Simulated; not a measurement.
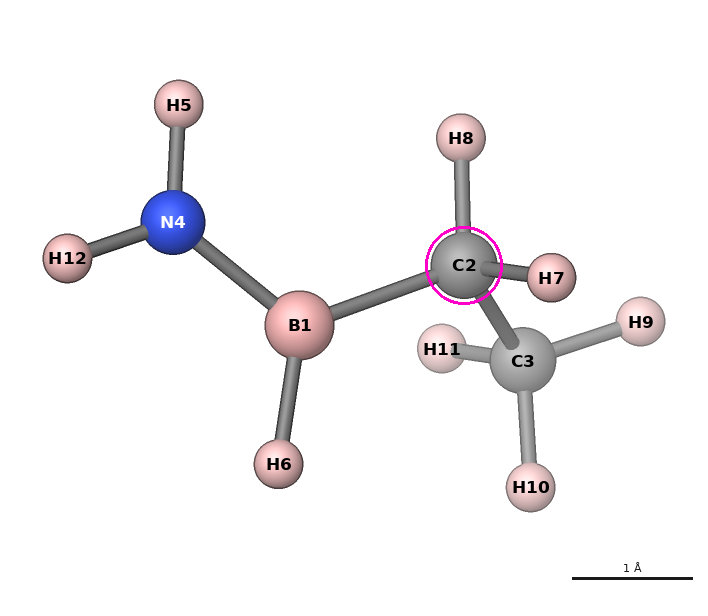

Orthographic view. Distant atoms are faded towards the background colour. The computed structure is the end point of a PBE0-D4/def2-TZVP optimisation.

Question: Which atoms are bonded to the circled atom?

Answer: The circled atom is C2; it is bonded to B1, C3, H7, H8.

Question: Which atom is farthest from the viewer?

Answer: H11, 1.9 Å behind the mean position.

Question: Which two atoms are farthest apart in space?

Answer: H9 and H12, 5.54 Å.

Question: What is the shortest path along bonds from the circled atom to H12?

Answer: C2–B1–N4–H12, 3 bonds; through space the two are 3.53 Å apart.

Cost: the PBE0-D4/def2-TZVP run behind this (12 atoms in its input) took 2.2 min on 4 threads of Intel Xeon at 2.5 GHz. The host was shared, and the program was a development build.
